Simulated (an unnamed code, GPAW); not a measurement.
**2H-WS2 bilayer, AA: simulated STM images**

What would a tunnelling microscope show on 2H-WS2 bilayer, AA?

Calculated with GPAW 26.7.0 and the unnamed code; unnamed-code plane waves; layer without images along its normal, relaxation of atoms and in-plane cell, with D3(BJ) dispersion, in the first sound run; inputs show where later runs differ.

### Step 1. Starting point

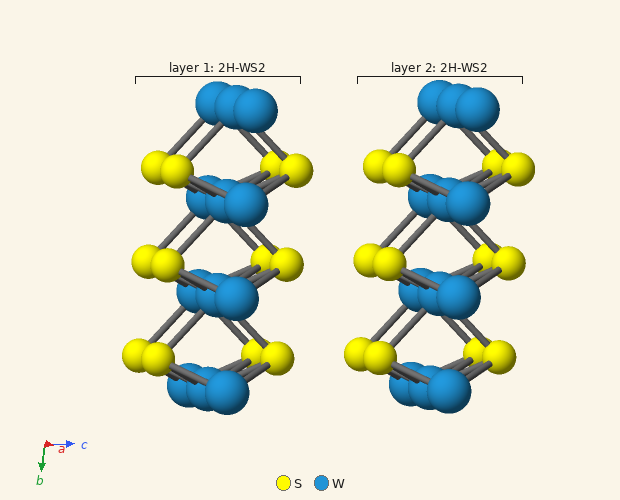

The cell as given, from the side, with the c axis across the page (sulfur yellow, tungsten blue). 2×3×1 cells are drawn. Bonds to atoms that aren't drawn are left out. Some periodic images of atoms are drawn too.

The cell holds 6 atoms: 4 S and 2 W. Its edges and angles: a = 3.180 Å, b = 3.180 Å, c = 25.951 Å, α = 90.0°, β = 90.0°, γ = 120.0°. Regions: layer 1: 2H-WS2, 3 atoms (2 S and 1 W); layer 2: 2H-WS2, 3 atoms (2 S and 1 W). Vacuum lies along c.

### Step 2. Relaxation

The atoms are relaxed first, since the surface dipole, and with it the work function, follows the positions of the outer layers.

The input, input.yaml:

```yaml
crystal:
  lattice:
    - [3.18, 0.0, 0.0]
    - [-1.59, 2.753960784, 0.0]
    - [0.0, 0.0, 25.9512404664]
  atoms:
    - { symbol: S, position: [0.3333333333, 0.6666666667, 0.3082704278] }
    - { symbol: W, position: [0.0, 0.0, 0.3752348613] }
    - { symbol: S, position: [0.3333333333, 0.6666666667, 0.4421992948] }
    - { symbol: S, position: [0.3333333333, 0.6666666667, 0.5578007052] }
    - { symbol: W, position: [0.0, 0.0, 0.6247651387] }
    - { symbol: S, position: [0.3333333333, 0.6666666667, 0.6917295722] }
  periodic: [true, true, false]
kpoints:
  mp_grid: { grid: [12, 12, 1] }
hamiltonian:
  xc: pbe
  dispersion: d3bj
scf:
  occupations: { method: fermi_dirac, width: 0.05 }
relax:
  f_tol: 0.01
  max_steps: 90
  cell: {}
```

Run with:

```
$ dft run input.yaml --threads 4 --pin off --max-ram 8192MiB --backend cpu --events-out ev --progress --plain --runs-dir out
```

Numbers of over 12 decimals in the logs are rounded to 6 here.

Log:

```text
Warning: crystal.periodic: the lattice vector that does not repeat stood 0.000° off the slab's normal, 25.951 Å along it as the deck builds it. The run solves the slab on a vector along the normal, 43.702 Å long, with every atom where it was (on the deck's vector they left 16.00 Å outside them, and the widest stretch free of ions among them is 3.00 Å). A fractional position that the run reports is one of the run's ce [...]
crystal.periodic: the lattice vector that does not repeat stood 0.000° off the slab's normal, 25.951 Å along it as the deck builds it. The run solves the slab on a vector along the normal, 43.702 Å long, with every atom where it was (on the deck's vector they left 16.00 Å outside them, and the widest stretch free of ions among them is 3.00 Å). A fractional position that the run reports is one of the run's cell, which [...]
Engine: dft, x86_64-unknown-linux-gnu
Pseudopotentials: kind: paw
Pseudopotential: S, paw, valence charge 6, recommended cutoff 420 eV (normal), S.paw
Pseudopotential: W, paw, valence charge 14, recommended cutoff 420 eV (normal), W.paw
Functional definition: PBE
  parameter kappa = 0.804
  parameter beta = 0.066725
  exchange = pbe_x(kappa = kappa, mu = beta*pi^2/3)
  correlation = pbe_c(beta = beta)
Crystal: 6 atoms, lattice volume = 382.729 Å³
Basis set: ecut = 420 eV, 7527 PW (Γ), exchange–correlation on 48×48×600 points (8 copies of the dense FFT grid, shifted against one another)
Bands: 32, of which v1, the nominal top of the filled ones, is band 26 counted from 1 (25 counted from 0)
Symmetry: 12 space group operations
Space group: P-6m2 (ITA 187), of the structure as read, at distance tolerance 7.3e-5 Å
k-points: 19 of 144 (time reversal used)
Non-local potential: S, projectors of the file, l = 0: 2, l = 1: 2, l = 2: 2
Non-local potential: W, projectors of the file, l = 0: 3, l = 1: 2, l = 2: 2, l = 3: 1
PAW form: soft (Blöchl's): semilocal exchange-correlation on the pseudo side does not see the compensation charge
PAW one-centre angular grid: S, 110 points (default); XC on 64 Gauss nodes
PAW one-centre angular grid: W, 590 points (default); XC on 64 Gauss nodes
Initial density: superposition of atomic densities (neutral atoms: chi_scale 0, normalization atom), corrected by the library's trained network
Initial wavefunctions: pseudopotential atomic-orbital guess
Functional: x = pbe(κ = 0.804, μ = 0.219515), c = pbe(β = 0.066725)
SCF iter   1: F=—  HF=-24383.814582 eV  |F-HF|=—  |Δ(HF+E_count)|=         —  Δρ=2.78e-3  dr2=3.86e-2  ethr=1.77e-3  ⟨swp⟩=12.0  Hψ=4401  notcnv=0
preconditioner: auto → Resta (q_TF=auto, 1.956 Å⁻¹)  ε∞=3.2  [insulator: Δε(μ)=1.141 eV  Ē_g=7.694 eV  σ=0.050 eV  W_gap=1.00  n_scr=26 (ndim 8)  ℏωp=11.4 eV  f_vac=0.688  D(μ)=0.00/eV (n_scr^D=0)  ε∞_Penn≈3.2  vacuum switching on, ρ_ref=4.3e-3 e/Å³]
SCF iter   2: F=—  HF=-24383.827583 eV  |F-HF|=—  |Δ(HF+E_count)|=   1.30e-2  Δρ=1.88e-3  dr2=5.20e-2  ethr=7.42e-5  ⟨swp⟩=3.8  Hψ=1595  notcnv=0  defer=14
SCF iter   3: F=—  HF=-24383.826343 eV  |F-HF|=—  |Δ(HF+E_count)|=   1.24e-3  Δρ=1.15e-3  dr2=7.37e-3  ethr=7.42e-5  ⟨swp⟩=2.5  Hψ=931  notcnv=0  defer=14
SCF iter   4: F=—  HF=-24383.828715 eV  |F-HF|=—  |Δ(HF+E_count)|=   2.37e-3  Δρ=4.07e-4  dr2=1.36e-3  ethr=1.42e-5  ⟨swp⟩=3.3  Hψ=1108  notcnv=0  defer=14
SCF iter   5: F=—  HF=-24383.828771 eV  |F-HF|=—  |Δ(HF+E_count)|=   5.59e-5  Δρ=8.92e-5  dr2=4.03e-5  ethr=2.62e-6  ⟨swp⟩=3.2  Hψ=1121  notcnv=0  defer=14
SCF iter   6: F=—  HF=-24383.828597 eV  |F-HF|=—  |Δ(HF+E_count)|=   1.74e-4  Δρ=3.20e-5  dr2=7.14e-6  ethr=7.75e-8  ⟨swp⟩=3.1  Hψ=1377  notcnv=0  defer=14
SCF iter   7: F=—  HF=-24383.828601 eV  |F-HF|=—  |Δ(HF+E_count)|=   4.10e-6  Δρ=1.03e-5  dr2=7.66e-7  ethr=1.37e-8  ⟨swp⟩=2.8  Hψ=1082  notcnv=0  defer=14
SCF iter   8: F=-24383.828601 eV  HF=-24383.828601 eV  |F-HF|=2.45e-8  |Δ(HF+E_count)|=   3.72e-7  Δρ=1.94e-6  dr2=2.66e-8  ethr=1.92e-10  ⟨swp⟩=5.7  Hψ=3754  notcnv=0
SCF 1 converged in 8 iterations: F = -24383.828601 eV  dr2 = 2.66e-8
  greatest PAW one-centre occupation: 1.000 electrons in one spin orbital (limit 2), on the W atom at site 1 (counted from 0), in its partial waves of l = 0
relax step   1: F+E_penalty+E_count = -24383.82860148 eV  Δ(F+E_penalty+E_count) = +0.000e0 eV  max|allowed force component| = 3.076e0 eV/Å  Δτ_max = 0.0000 Å  P = -12.821 N/m  Ω = 382.729 Å³  fix = [c, alpha, beta]  reactions: c -0.000 N/m  (8 SCF iters, dr2 threshold 1.00e-7 eV, accepted)
Crystal: 6 atoms, lattice volume = 379.026 Å³
Basis set: ecut = 420 eV, 7323 PW (Γ), exchange–correlation on 48×48×600 points (8 copies of the dense FFT grid, shifted against one another)
Initial density: handed on by an earlier stage of this run
Initial wavefunctions: those handed on with the density
iter 1 solved again at ethr=8.03e-4 eV; its pass at ethr=3.10e-3 eV (dr2=4.18e-1 eV) is discarded
SCF iter   1: F=—  HF=-24384.986471 eV  |F-HF|=—  |Δ(HF+E_count)|=         —  Δρ=8.46e-3  dr2=4.61e-1  ethr=8.03e-4  ⟨swp⟩=2.1  Hψ=5103  notcnv=0
eigensolver tolerance schedule calibrated: the retry pair's looser diagonalisation under-reported the residual by θ = 0.09 (0.16/decade); ethr = c·dr2/N_el runs at the constant in force after the calibration composes with the one it found (an armed cap, an earlier calibration), c = 4.0e-2
preconditioner: auto → Resta (q_TF=auto, 1.959 Å⁻¹)  ε∞=2.9  [insulator: Δε(μ)=1.405 eV  Ē_g=8.364 eV  σ=0.050 eV  W_gap=1.00  n_scr=26 (ndim 8)  ℏωp=11.4 eV  f_vac=0.697  D(μ)=0.00/eV (n_scr^D=0)  ε∞_Penn≈2.9  vacuum switching on, ρ_ref=5.1e-3 e/Å³]
SCF iter   2: F=—  HF=-24384.924428 eV  |F-HF|=—  |Δ(HF+E_count)|=   6.20e-2  Δρ=4.41e-3  dr2=1.46e-1  ethr=3.51e-4  ⟨swp⟩=5.0  Hψ=1643  notcnv=0  defer=2
SCF iter   3: F=—  HF=-24384.899738 eV  |F-HF|=—  |Δ(HF+E_count)|=   2.47e-2  Δρ=2.36e-3  dr2=1.88e-2  ethr=1.11e-4  ⟨swp⟩=3.9  Hψ=1509  notcnv=0  defer=6
SCF iter   4: F=—  HF=-24384.896515 eV  |F-HF|=—  |Δ(HF+E_count)|=   3.22e-3  Δρ=5.46e-4  dr2=1.08e-3  ethr=1.43e-5  ⟨swp⟩=3.1  Hψ=1304  notcnv=0  defer=6
SCF iter   5: F=—  HF=-24384.896293 eV  |F-HF|=—  |Δ(HF+E_count)|=   2.21e-4  Δρ=1.40e-4  dr2=3.83e-4  ethr=8.24e-7  ⟨swp⟩=4.0  Hψ=1534  notcnv=0  defer=6
SCF iter   6: F=—  HF=-24384.896306 eV  |F-HF|=—  |Δ(HF+E_count)|=   1.24e-5  Δρ=7.32e-5  dr2=1.47e-4  ethr=2.92e-7  ⟨swp⟩=3.4  Hψ=1138  notcnv=0  defer=6
SCF iter   7: F=—  HF=-24384.896298 eV  |F-HF|=—  |Δ(HF+E_count)|=   7.57e-6  Δρ=2.76e-5  dr2=1.81e-5  ethr=1.12e-7  ⟨swp⟩=3.0  Hψ=966  notcnv=0  defer=6
[...]
Crystal: 6 atoms, lattice volume = 377.905 Å³
Basis set: ecut = 420 eV, 7299 PW (Γ), exchange–correlation on 48×48×600 points (8 copies of the dense FFT grid, shifted against one another)
iter 1 solved again at ethr=5.72e-4 eV; its pass at ethr=3.10e-3 eV (dr2=2.97e-1 eV) is discarded
SCF iter   1: F=—  HF=-24384.934281 eV  |F-HF|=—  |Δ(HF+E_count)|=         —  Δρ=9.93e-3  dr2=2.99e-1  ethr=5.72e-4  ⟨swp⟩=2.2  Hψ=4938  notcnv=0
preconditioner: auto → Resta (q_TF=auto, 1.960 Å⁻¹)  ε∞=2.9  [insulator: Δε(μ)=1.717 eV  Ē_g=8.376 eV  σ=0.050 eV  W_gap=1.00  n_scr=26 (ndim 8)  ℏωp=11.5 eV  f_vac=0.688  D(μ)=0.00/eV (n_scr^D=0)  ε∞_Penn≈2.9  vacuum switching on, ρ_ref=5.1e-3 e/Å³]
SCF iter   2: F=—  HF=-24384.919031 eV  |F-HF|=—  |Δ(HF+E_count)|=   1.53e-2  Δρ=4.65e-3  dr2=2.05e-1  ethr=5.72e-4  ⟨swp⟩=4.6  Hψ=1117  notcnv=0  defer=4
SCF iter   3: F=—  HF=-24384.907276 eV  |F-HF|=—  |Δ(HF+E_count)|=   1.18e-2  Δρ=3.67e-3  dr2=8.40e-2  ethr=3.94e-4  ⟨swp⟩=4.3  Hψ=1106  notcnv=0  defer=4
SCF iter   4: F=—  HF=-24384.902834 eV  |F-HF|=—  |Δ(HF+E_count)|=   4.44e-3  Δρ=9.59e-4  dr2=5.94e-3  ethr=1.62e-4  ⟨swp⟩=3.8  Hψ=1197  notcnv=0  defer=4
SCF iter   5: F=—  HF=-24384.902393 eV  |F-HF|=—  |Δ(HF+E_count)|=   4.41e-4  Δρ=4.47e-4  dr2=6.55e-4  ethr=1.14e-5  ⟨swp⟩=3.5  Hψ=1219  notcnv=0  defer=4
SCF iter   6: F=—  HF=-24384.902757 eV  |F-HF|=—  |Δ(HF+E_count)|=   3.64e-4  Δρ=4.67e-4  dr2=1.30e-3  ethr=1.26e-6  ⟨swp⟩=3.3  Hψ=1412  notcnv=0  defer=2
SCF iter   7: F=—  HF=-24384.902450 eV  |F-HF|=—  |Δ(HF+E_count)|=   3.07e-4  Δρ=2.43e-4  dr2=3.49e-4  ethr=1.26e-6  ⟨swp⟩=2.9  Hψ=1204  notcnv=0  defer=3
SCF iter   8: F=—  HF=-24384.902054 eV  |F-HF|=—  |Δ(HF+E_count)|=   3.96e-4  Δρ=6.44e-5  dr2=3.12e-5  ethr=6.72e-7  ⟨swp⟩=2.5  Hψ=1117  notcnv=0  defer=3
SCF iter   9: F=-24384.902047 eV  HF=-24384.902047 eV  |F-HF|=4.10e-8  |Δ(HF+E_count)|=   6.90e-6  Δρ=5.30e-6  dr2=1.33e-7  ethr=1.15e-9  ⟨swp⟩=7.4  Hψ=4238  notcnv=0
SCF 3 converged in 9 iterations: F = -24384.902047 eV  dr2 = 1.33e-7
relax step   3: F+E_penalty+E_count = -24384.90204663 eV  Δ(F+E_penalty+E_count) = -5.748e-3 eV  max|allowed force component| = 2.237e-1 eV/Å  Δτ_max = 0.1949 Å  P = -1.191 N/m  Ω = 377.905 Å³  energy of the carried Pulay correction = +2.049e-4 eV  fix = [c, alpha, beta]  reactions: c -0.000 N/m  (9 SCF iters, dr2 threshold 6.00e-7 eV, accepted)
[...]
relax step   4: F+E_penalty+E_count = -24384.91063250 eV  Δ(F+E_penalty+E_count) = -8.586e-3 eV  max|allowed force component| = 4.289e-2 eV/Å  Δτ_max = 0.0833 Å  P = -0.248 N/m  Ω = 377.718 Å³  energy of the carried Pulay correction = +2.129e-4 eV  fix = [c, alpha, beta]  reactions: c -0.000 N/m  (9 SCF iters, dr2 threshold 6.00e-7 eV, accepted)
[...]
relax step   5: F+E_penalty+E_count = -24384.91090367 eV  Δ(F+E_penalty+E_count) = -2.712e-4 eV  max|allowed force component| = 1.773e-2 eV/Å  Δτ_max = 0.0154 Å  P = +0.019 N/m  Ω = 377.209 Å³  energy of the carried Pulay correction = +2.347e-4 eV  fix = [c, alpha, beta]  reactions: c +0.000 N/m  (8 SCF iters, dr2 threshold 1.15e-7 eV, accepted)
[...]
relax step   6: F+E_penalty+E_count = -24384.91091793 eV  Δ(F+E_penalty+E_count) = -1.426e-5 eV  max|allowed force component| = 4.798e-3 eV/Å  Δτ_max = 0.0027 Å  P = +0.007 N/m  Ω = 377.219 Å³  energy of the carried Pulay correction = +2.343e-4 eV  fix = [c, alpha, beta]  reactions: c +0.000 N/m  (7 SCF iters, dr2 threshold 1.96e-8 eV, accepted)
Initial wavefunctions: pseudopotential atomic-orbital guess (no wavefunctions were taken with the density)
iter 1 solved again at ethr=1.34e-7 eV; its pass at ethr=3.10e-3 eV (dr2=6.94e-5 eV) is discarded
SCF iter   1: F=—  HF=-24384.910822 eV  |F-HF|=—  |Δ(HF+E_count)|=         —  Δρ=1.27e-5  dr2=8.94e-8  ethr=1.34e-7  ⟨swp⟩=6.7  Hψ=7862  notcnv=0
SCF iter   2: F=—  HF=-24384.910656 eV  |F-HF|=—  |Δ(HF+E_count)|=   1.66e-4  Δρ=6.49e-6  dr2=2.61e-8  ethr=1.72e-10  ⟨swp⟩=5.2  Hψ=2126  notcnv=0
SCF iter   3: F=—  HF=-24384.910656 eV  |F-HF|=—  |Δ(HF+E_count)|=   1.67e-8  Δρ=1.80e-6  dr2=4.38e-8  ethr=5.02e-11  ⟨swp⟩=2.9  Hψ=1296  notcnv=0
SCF iter   4: F=—  HF=-24384.910656 eV  |F-HF|=—  |Δ(HF+E_count)|=   4.55e-9  Δρ=4.16e-7  dr2=7.75e-10  ethr=5.02e-11  ⟨swp⟩=2.5  Hψ=960  notcnv=0
SCF iter   5: F=—  HF=-24384.910656 eV  |F-HF|=—  |Δ(HF+E_count)|=  2.76e-10  Δρ=2.36e-7  dr2=3.88e-10  ethr=1.49e-12  ⟨swp⟩=3.4  Hψ=1479  notcnv=0
SCF iter   6: F=—  HF=-24384.910656 eV  |F-HF|=—  |Δ(HF+E_count)|=  2.98e-10  Δρ=1.22e-7  dr2=4.69e-11  ethr=1.00e-12  ⟨swp⟩=1.7  Hψ=776  notcnv=0
SCF iter   7: F=-24384.910656 eV  HF=-24384.910656 eV  |F-HF|=9.46e-11  |Δ(HF+E_count)|=  5.82e-11  Δρ=3.52e-8  dr2=7.70e-12  ethr=1.00e-12  ⟨swp⟩=10.8  Hψ=4310  notcnv=0
SCF 7 converged in 7 iterations: F = -24384.910656 eV  dr2 = 7.70e-12
relax step   7: F+E_penalty+E_count = -24384.91065633 eV  Δ(F+E_penalty+E_count) = +2.616e-4 eV  max|allowed force component| = 4.796e-3 eV/Å  Δτ_max = 0.0000 Å  P = +0.011 N/m  Ω = 377.219 Å³  fix = [c, alpha, beta]  reactions: c +0.000 N/m  stress off target by 1.13e-2 N/m on what of the cell is left free  SCF on the basis re-selected at this cell (its energy is not comparable with the rows above)  (7 SCF iters)
basis re-selected at this cell: Δ(F+E_penalty+E_count) = +2.616e-4 eV, ΔP = +0.004 N/m vs the last step (what re-selecting the basis moved, of the pressure what is left beyond the Pulay correction that the steps carried, after the strain that the cell walked since its last selection, with what the two solves' SCF thresholds leave and, on support functions, any second-order correction that the steps lacked; it is no m [...]
SCF converged after 7 iterations
Free energy (F): -24384.910656 eV
Harris-Foulkes:  -24384.910656 eV  (|F-HF|=9.46e-11)
Internal energy: -24384.910656 eV  (E = F + TS)
E sigma→0 (E₀):  -24384.910656 eV
Fermi energy:    -4.706914 eV
--- Per-component energies (eV) ---
  E_band       = -1244.483844
  E_kinetic    = 1333.267288
  E_local      = -197922.402725  (includes V_loc(G=0)·N_el)
  E_nonlocal   = 114.674586
  E_hartree    = 98165.256850
  E_xc         = -924.542340
  E_vxc        = -830.328395  (∫ρ·V_xc dr)
  E_paw        = -19526.283995  (= ΣΔE_a)
  E_vpaw       = -270.208802  (= ΣTr[D̂ρ^β])
  E_aug_tail   = -0.000126  (compensation charges beyond the density's cutoff)
  E_ewald      = 94377.219898
  E_disp       = -2.100093  (pairwise vdW)
  E_smearing   = -0.000000  (= −TS)
  E_closure    = 0.000000  (closes the sum)
  Σ components = -24384.910656   (vs F -24384.910656, Δ=0.00e0)
--- Forces (eV/Å), atoms counted from 1 ---
  atom   1  S     -0.00000000     0.00000000    -0.00227495
  atom   2  W      0.00000000    -0.00000000     0.00479587
  atom   3  S     -0.00000000     0.00000000    -0.00247981
  atom   4  S     -0.00000000     0.00000000     0.00247981
  atom   5  W      0.00000000    -0.00000000    -0.00479587
  atom   6  S     -0.00000000     0.00000000     0.00227495
  max |Σ_I F_I| component: 4.16e-17 eV/Å
--- 2D stress c σ (N/m, compression-positive) ---
        0.011275       0.000000      -0.000000
       -0.000000       0.011275      -0.000000
       -0.000000      -0.000000       0.000000
  P = ½ c Tr σ = 0.0113 N/m
--- Relaxed structure (6 steps of the walk, 6 accepted, 1 SCFs on fresh bases) ---
  F+E_penalty+E_count = -24384.91065633 eV   max|allowed force component| = 4.796e-3 eV/Å   (the final SCF, on the basis selected at the relaxed cell)
  cell:  # Å, volume = 377.2191 Å³
    - [3.157028, -1.2751880979994816e-18, 0]
    - [-1.578514, 2.734067, 0]
    - [0, 0, 43.702481]
  atoms:
    - { symbol: S, position: [0.333333, 0.666667, 0.184524] }
    - { symbol: W, position: [-4.8778906068596283e-17, -2.4671622769088904e-17, 0.220601] }
    - { symbol: S, position: [0.333333, 0.666667, 0.256643] }
    - { symbol: S, position: [0.333333, 0.666667, 0.337173] }
    - { symbol: W, position: [-4.990758500775928e-17, -2.4671622769088904e-17, 0.373215] }
    - { symbol: S, position: [0.333333, 0.666667, 0.409292] }
```

Run time: 29 s. Hardware: 4 threads of Intel Xeon Platinum 8375C at 2.90GHz (Ice Lake), shared host; peak memory 0.81 GiB; 1.8 min of CPU time.

Relaxation path:

```
step  energy less that of the first step (eV)  largest force component (eV/Å)  volume (Å³)
   1                                   0.0000                          3.0762       382.73
   2                                  -1.0677                          0.2840       379.03
   3                                  -1.0734                          0.2237       377.90
   4                                  -1.0820                          0.0429       377.72
   5                                  -1.0823                          0.0177       377.21
   6                                  -1.0823                          0.0048       377.22
  7*                                  -1.0821                          0.0048       377.22
```

Relaxation steps marked * repeat the geometry before them on a plane-wave basis chosen anew for their cell, so energy and pressure can jump there.

The run keeps the 12 symmetry operations that it works with, so distortions that break them were not tested.

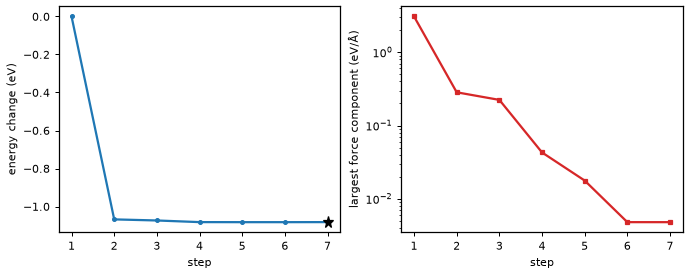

Energy and largest force along the relaxation. Stars mark steps on a basis chosen anew.

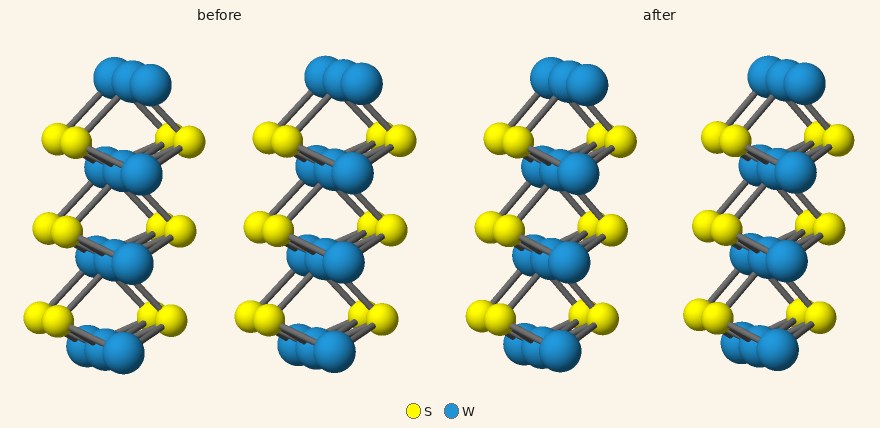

The structure before and after the relaxation, drawn at the same scale. Bonds to atoms that aren't drawn are left out.

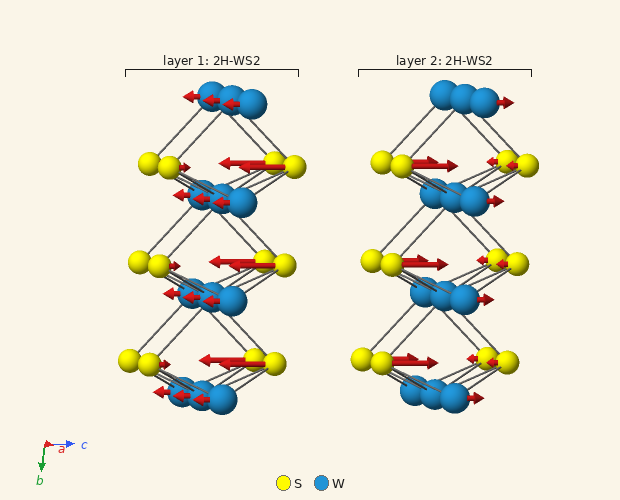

Displacements in the relaxation, exaggerated, measured against the changing cell; the longest in the cell stands for 0.26 Å. Bonds to atoms that aren't drawn are left out. 2×3×1 cells are drawn. Some periodic images of atoms are drawn too.

```
cell as run  before  after  change
      a (Å)   3.180  3.157  -0.7 %
      b (Å)   3.180  3.157  -0.7 %
```

The atoms that moved most (Å, along periodic axes as changes of fractional coordinates times the final cell, across vacuum about the mean position):

```
atom     dx     dy      dz  length
  S4  0.000  0.000   0.260   0.260
  S3  0.000  0.000  -0.260   0.260
  W2  0.000  0.000  -0.097   0.097
  W5  0.000  0.000   0.097   0.097
  S1  0.000  0.000   0.064   0.064
  S6  0.000  0.000  -0.064   0.064
```

The relaxed structure:

```cif
data_structure
_symmetry_space_group_name_H-M 'P 1'
_symmetry_Int_Tables_number 1
_cell_length_a 3.1570
_cell_length_b 3.1570
_cell_length_c 43.7025
_cell_angle_alpha 90.000
_cell_angle_beta 90.000
_cell_angle_gamma 120.000
_cell_volume 377.22
loop_
_atom_site_label
_atom_site_type_symbol
_atom_site_fract_x
_atom_site_fract_y
_atom_site_fract_z
_atom_site_occupancy
S1 S 0.33333 0.66667 0.18452 1
W2 W 0.00000 0.00000 0.22060 1
S3 S 0.33333 0.66667 0.25664 1
S4 S 0.33333 0.66667 0.33717 1
W5 W 0.00000 0.00000 0.37321 1
S6 S 0.33333 0.66667 0.40929 1
```

Numbers from this step:

```yaml
free_energy: -24384.9107 eV
gap_by_band_count: 1.653 eV
symmetry_operations: 12
```

The relaxation lowered the energy of the cell by 1.08 eV.

[end of part 1 of 3]

[Logs are printed without paths, hosts, clocks, repeated set-up lines and the standing remarks that a program may print on its own settings, such as how far it seeks lower states.]

[Hosts, paths, dates, database ids (printed as entryN), source tags and the programs' standing remarks are cut or masked in the printed files.]
